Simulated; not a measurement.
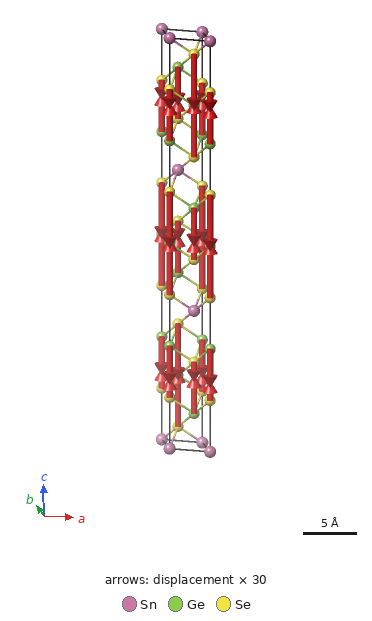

This is a relaxation of solid SnGe$_{3}$Se$_{4}$ (a generated structure, set up in R-3m) (coarse preliminary run). The starting structure is drawn; red arrows show the displacements (the part carried along by the change of the cell is left out), magnified 30 times.

The picture is a ball-and-stick view of the conventional cell (3 times the calculation's cell), seen slightly off an axis. Lengths and directions refer to the drawn axes.

The calculation used DFT PBE, scalar-relativistic, plane waves, PAW. Set-up: plane-wave cutoff 420 eV; k-point mesh 6 × 6 × 6; occupations gaussian; smearing width 0.1 eV; no spin polarisation; cell and atoms relaxed; force threshold 0.04 eV/Å; at most 70 steps.

> Atoms of which element are displaced furthest, and by how much?

Selenium: up to 0.19 Å, against 0.13 Å for germanium.

> Describe the change and its energy.

After 2 accepted moves (3 points after the start) the energy has fallen by 24.0 meV per atom. The largest force component goes from 0.7 to 0.02 eV/Å. Pressure: −1.70 GPa at the start and −0.01 GPa at the end. The SCF was repeated once at an unchanged geometry on a basis and grid sized afresh for the cell, which shifted the energy by 0.1 meV per atom at most. The largest moves relative to the cell, 0.19 Å, are those of Se atoms. Largest moves by element: Se 0.19 Å, Ge 0.13 Å. Sn stays in place. The drawn cell changes as follows: a = b 4.128 → 4.066 Å (−1.5 %), c 40.445 → 40.043 Å (−1.0 %); the volume changes by −3.9 %. Some distances before and after: Ge–Se 2.919 → 2.845 Å, Se–Sn 2.919 → 2.992 Å. Bond angles that change, for instance: Sn–Se–Sn 90.0° → 85.6°, Se–Sn–Se 90.0° → 94.4°, Se–Sn–Se 90.0° → 85.6°. The space group stays R-3m (No. 166). The run took 4.2 min on 1 thread of Intel(R) Xeon(R) Processor @ 2.50GHz (Skylake/Cascade Lake), on a shared host, peak memory 0.71 GiB.
